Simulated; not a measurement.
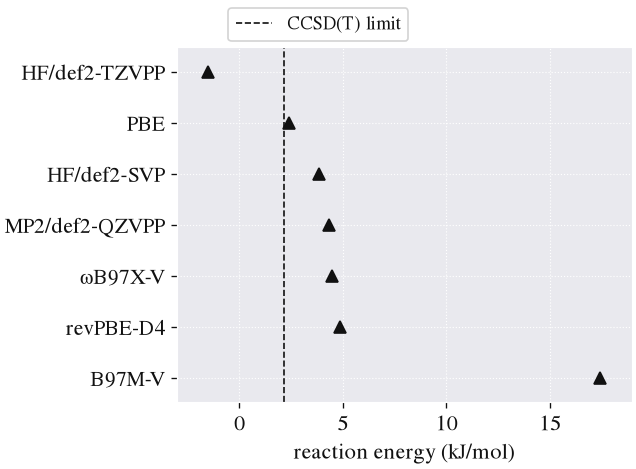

Electronic reaction energy of AlSiNH₆ ([NH2][AlH][SiH3]) + AlH₃ ([AlH3]) → Al₂NH₅ ([NH2][AlH][AlH2]) + SiH₄ ([SiH4]) (SMILES in brackets) at several levels (functionals in def2-TZVPP unless a basis is named), isolated molecules at PBE0-D4 triple-zeta geometries, minima by their frequencies, no zero-point or thermal terms. The line is frozen-core CCSD(T) at the basis limit (MP2 extrapolated from triple and quadruple zeta, plus CCSD(T) less MP2 in a smaller set). No dispersion term is added to PBE. The distance of HF/def2-SVP and MP2/def2-QZVPP to the limit includes basis error.

> What do zero-point energy and temperature add?

Zero-point change 3.9 kJ/mol; at 298.15 K and 1 bar the CCSD(T) limit plus thermal terms gives an enthalpy of reaction of 6.1 and a free energy of 5.0 kJ/mol (harmonic PBE0-D4 modes, ideal gas).

> Which level comes closest to the line (CCSD(T) limit), and which misses most?

Closest PBE (2.4 kJ/mol), against 2.2 kJ/mol; farthest B97M-V (17.4 kJ/mol).
